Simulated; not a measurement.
System: ZrSn₃O₈, space group Pmm2 (No. 25) (cell built by us, not taken from a database).

Starting cell:
```
CELL_PARAMETERS angstrom
3.51734 0.00000 0.00000
0.00000 7.24212 0.00000
0.00000 0.00000 5.36720
ATOMIC_POSITIONS crystal
Sn 0.50000 0.25104 0.49451
Sn 0.00000 0.00000 0.01037
O 0.50000 0.00000 0.32083
O 0.00000 0.24830 0.18341
O 0.00000 0.25827 0.68469
O 0.50000 0.00000 0.81897
Sn 0.50000 0.74896 0.49451
Zr 0.00000 0.50000 0.99704
O 0.50000 0.50000 0.31118
O 0.00000 0.75170 0.18341
O 0.00000 0.74173 0.68469
O 0.50000 0.50000 0.81638
```

Calculation: Born effective charges by linear response at the zone centre, in units of the proton charge, Cartesian axes of the given cell; DFT, PBEsol, plane waves, PAW. Level: PBEsol, no spin polarisation.

```tsv
setting	value
periodic directions	3
potentials	PAW
wave cutoff	420 eV
k mesh	6×4×4
```

Describe the result: the mean Born effective charge of each atom. The cases: Sn 1; Sn 2; O 1; O 2; O 3; O 4; Sn 3; Zr; O 5; O 6; O 7; O 8.

The largest in size is that of Zr, 5.28 e, and the charges add up to 0.00 e. O 8 is the most anisotropic: its diagonal components run from −4.12 to −1.78 e.

```tsv
atom	mean Born effective charge (e)	Born charge xx (e)	Born charge zz (e)
Sn 1	4.49	4.441	4.588
Sn 2	4.46	4.486	4.382
O 1	-2.28	-1.829	-2.306
O 2	-2.42	-1.928	-2.275
O 3	-2.21	-2.472	-2.293
O 4	-2.22	-2.493	-2.242
Sn 3	4.49	4.441	4.588
Zr	5.28	5.941	4.599
O 5	-2.22	-2.066	-2.185
O 6	-2.42	-1.928	-2.275
O 7	-2.21	-2.472	-2.293
O 8	-2.73	-4.123	-2.287
```

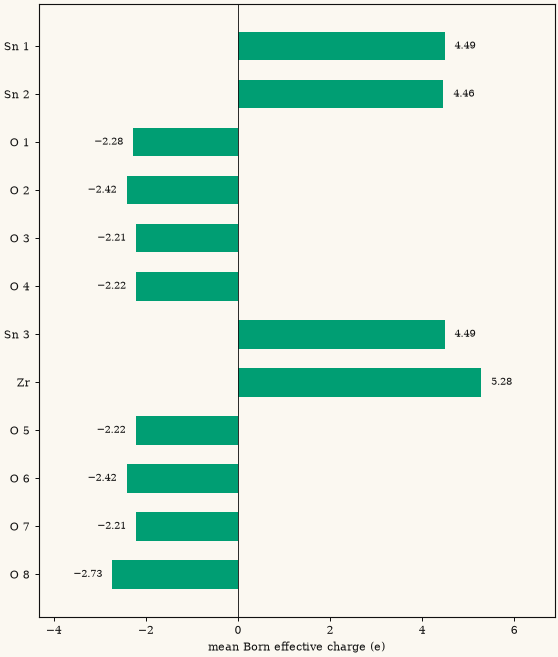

Note: empty bands loosely converged; field response not settled on the k mesh; reference bands not vouched for.

Time and hardware: the PBEsol phonon run behind this took 64 s of wall time on one NVIDIA H100 GPU, with 2 threads of AMD EPYC 7R13 (Zen 3). The host was shared, and the program was a development build.
